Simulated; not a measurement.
CH₅BN₂S: several calculations on one system

## 1. Relaxation

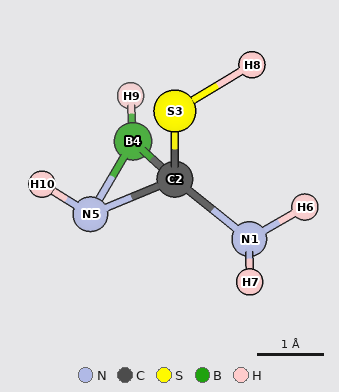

Starting structure of CH5BN2S. Style: ball-and-stick. Shown at a tilt.

The run was meant to prepare an end point of a later path (torsion) calculation, from a guessed geometry; whether the relaxed structure still is that end point isn't judged here.

Computed with an electronic-structure code, RKS PBE-D4/STO-3G.

The input:
```yaml
crystal:
  periodic: [false, false, false]
  atoms:
    - { symbol: "N", position_ang: [-0.0839, 0.3383, 1.4216] }
    - { symbol: C, position_ang: [0.0095, 0.1471, -0.02] }
    - { symbol: S, position_ang: [1.6647, -0.0769, -0.6996] }
    - { symbol: B, position_ang: [-1.0995, -0.5559, -0.7189] }
    - { symbol: "N", position_ang: [-0.845, 0.9693, -0.8154] }
    - { symbol: H, position_ang: [0.2771, -0.4242, 1.9057] }
    - { symbol: H, position_ang: [0.4839, 1.2129, 1.6595] }
    - { symbol: H, position_ang: [1.9089, -1.2803, -0.01] }
    - { symbol: H, position_ang: [-1.7839, -1.507, -0.9898] }
    - { symbol: H, position_ang: [-0.4486, 1.1255, -1.7301] }
basis:
  gaussian: { orbitals: STO-3G }
hamiltonian:
  xc: pbe
  dispersion: d4
relax:
  f_tol: 0.015
  max_steps: 40
```

Launched with:
```bash
dft run input.yaml --threads 1 --pin off --max-ram 2048MiB --backend cpu --events-out ev --progress --plain --runs-dir out
```

**What does the optimiser find from here?**

The energy falls by 1.623 eV in 23 accepted moves (26 points after the start). The largest force component goes from 5.4 to 0.0079 eV/Å. The line search rejected the trial steps at points 13, 19, 23 of the run, counted from 0. The largest move after the best rigid fit is that of H8, 1.02 Å. Largest moves by element: H 1.02 Å, S 0.67 Å, N 0.52 Å, C 0.24 Å, B 0.18 Å. Near-neighbour distances that change, for instance: B4–N5 1.549 → 1.361 Å, N1–H6 0.973 → 1.070 Å, C2–B4 1.487 → 1.581 Å, C2–N5 1.428 → 1.520 Å. Among the angles between lasting bonds that change: B4–N5–H10 105.9° → 154.3°, C2–N5–H10 111.0° → 139.1°, B4–C2–N5 64.2° → 52.0°. Among other motions, torsion angles change about C2–S3 by about 90°. Cost: 71 s on 1 thread of Intel(R) Xeon(R) Platinum 8259CL CPU @ 2.50GHz (Skylake/Cascade Lake) (shared host), peak memory 0.16 GiB.

Step by step:

| step | E − E(0), eV | largest force component, eV/Å | note |
| --- | --- | --- | --- |
| 0 | 0.0000 | 5.3534 |  |
| 1 | -0.9719 | 1.6703 |  |
| 2 | -1.1797 | 1.0467 |  |
| 3 | -1.2837 | 1.7122 |  |
| 4 | -1.3988 | 1.2612 |  |
| 5 | -1.4744 | 0.8062 |  |
| 6 | -1.5349 | 0.6323 |  |
| 7 | -1.5734 | 0.4759 |  |
| 8 | -1.5854 | 0.3394 |  |
| 9 | -1.5949 | 0.1514 |  |
| 10 | -1.5977 | 0.0659 |  |
| 11 | -1.5994 | 0.1351 |  |
| 12 | -1.6002 | 0.3451 |  |
| 13 | -1.5917 | 0.6031 | rejected |
| 14 | -1.6047 | 0.0618 |  |
| 15 | -1.6061 | 0.2186 |  |
| 16 | -1.6073 | 0.2109 |  |
| 17 | -1.6094 | 0.2329 |  |
| 18 | -1.6153 | 0.1240 |  |
| 19 | -1.6150 | 0.2358 | rejected |
| 20 | -1.6168 | 0.1045 |  |
| 21 | -1.6199 | 0.1230 |  |
| 22 | -1.6217 | 0.0932 |  |
| 23 | -1.6184 | 0.4073 | rejected |
| 24 | -1.6226 | 0.0326 |  |
| 25 | -1.6229 | 0.0171 |  |
| 26 | -1.6229 | 0.0079 |  |

The structure at the end:

```xyz
10

N    -0.1876    0.6982    1.4323
C     0.1488    0.0202    0.1214
S     1.9548   -0.2518   -0.1177
B    -0.9947   -0.7035   -0.6957
N    -0.6434    0.5604   -1.0580
H    -0.2726   -0.1094    2.1291
H     0.7231    1.1600    1.7579
H     1.7989   -1.2721   -1.0198
H    -1.6958   -1.6075   -0.9421
H    -0.7484    1.4543   -1.6043
```

The end point in the same view:

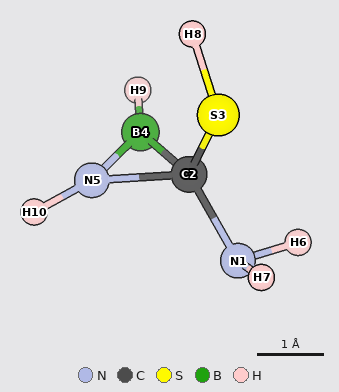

Limits of the set-up: STO-3G is a minimal basis, so the numbers are rough.

## 2. Relaxation

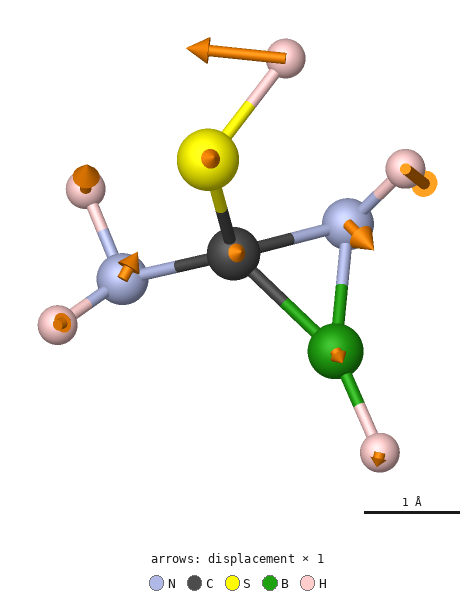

A relaxation of CH5BN2S. The starting structure is drawn; orange arrows show the displacements, at their true length. The two geometries are superimposed by the best rigid fit.

A ball-and-stick model, seen at a tilt.

The run was meant to prepare an end point of a later path (torsion) calculation, from a guessed geometry; whether the relaxed structure still is that end point isn't judged here.

Level of theory: RKS PBE-D4/STO-3G.

The input:
```yaml
crystal:
  periodic: [false, false, false]
  atoms:
    - { symbol: "N", position_ang: [-0.0839, 0.3383, 1.4216] }
    - { symbol: C, position_ang: [0.0095, 0.1471, -0.02] }
    - { symbol: S, position_ang: [1.6647, -0.0769, -0.6996] }
    - { symbol: B, position_ang: [-1.0995, -0.5559, -0.7189] }
    - { symbol: "N", position_ang: [-0.845, 0.9693, -0.8154] }
    - { symbol: H, position_ang: [0.2771, -0.4242, 1.9057] }
    - { symbol: H, position_ang: [0.4839, 1.2129, 1.6595] }
    - { symbol: H, position_ang: [1.62931, 1.09824, -1.47493] }
    - { symbol: H, position_ang: [-1.7839, -1.507, -0.9898] }
    - { symbol: H, position_ang: [-0.4486, 1.1255, -1.7301] }
basis:
  gaussian: { orbitals: STO-3G }
hamiltonian:
  xc: pbe
  dispersion: d4
relax:
  f_tol: 0.015
  max_steps: 40
output:
  orbitals: {}
```

Command:
```bash
dft run input.yaml --threads 1 --pin off --max-ram 2048MiB --backend cpu --events-out ev --progress --plain --runs-dir out
```

Atoms of which element are displaced furthest, and by how much?

Hydrogen: up to 1.06 Å, against 0.48 Å for nitrogen.

What happened in the run?

After 12 accepted moves (13 points after the start) the energy has fallen by 168.2 kJ/mol. The largest force component goes from 5.3 to 0.0082 eV/Å. The line search rejected the trial step at point 8 of the run, counted from 0. H8 moves most after the best rigid fit: 1.06 Å. Largest moves by element: H 1.06 Å, N 0.48 Å, S 0.22 Å, C 0.20 Å, B 0.17 Å. Near-neighbour distances that change, for instance: B4–N5 1.549 → 1.359 Å, N1–H6 0.973 → 1.070 Å, C2–B4 1.487 → 1.585 Å, C2–N5 1.428 → 1.517 Å. Among the angles between lasting bonds that change: B4–N5–H10 105.9° → 154.7°, C2–N5–H10 111.0° → 138.2°, B4–C2–N5 64.2° → 51.9°. Among other motions, torsion angles change about C2–S3 by about 60°, N1–C2 by about 25°. Cost: 37 s on 1 thread of Intel(R) Xeon(R) Platinum 8259CL CPU @ 2.50GHz (Skylake/Cascade Lake) (shared host), peak memory 0.15 GiB.

Limits of the set-up: STO-3G is a minimal basis, so the numbers are rough.

## 3. Path

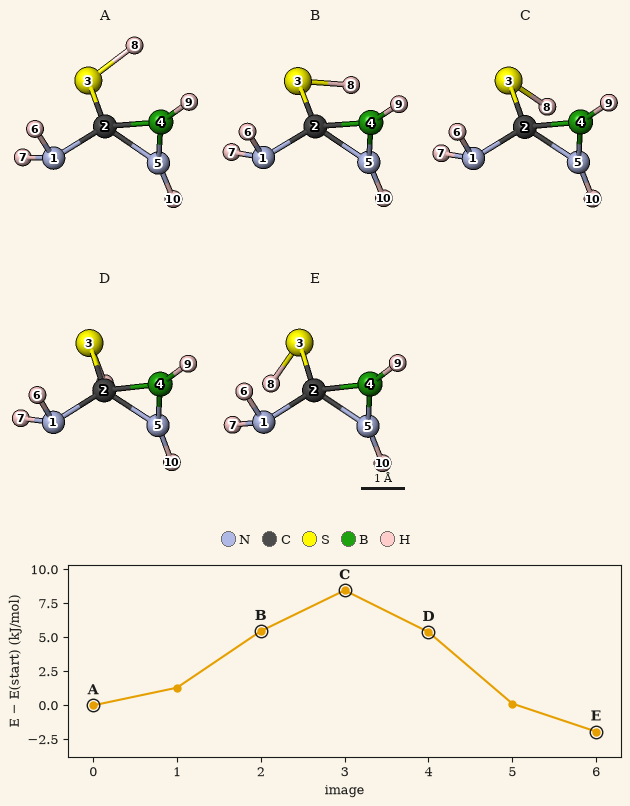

A nudged-elastic-band calculation for CH5BN2S. Images are numbered from 0 (start) to 6 (end). Frames A to E are images 0, 2, 3, 4, 6. A ball-and-stick model, seen from a free direction.

Computed with RKS PBE-D4/STO-3G. Run with 5 movable images; climbing image; force threshold 0.05 eV/Å; iteration limit 60; starting path through a guess of the saddle point.

> Describe the mechanism and the energy profile.

Forward barrier 8.5 kJ/mol, backward barrier 10.4 kJ/mol, with image 3 at the top; the reaction energy is −1.9 kJ/mol. The motion is a rotation about the C2–S3 bond by about 155°. No bond forms or breaks between the ends. The band converged in 14 iterations. The largest component of the band force went from 120 to 0.035 eV/Å. The climbing image converged on the top of the path. Its vibrational analysis gives one imaginary mode (218i cm⁻¹), as a transition state must have.

Limits of the set-up: STO-3G is a minimal basis, so the numbers are rough.
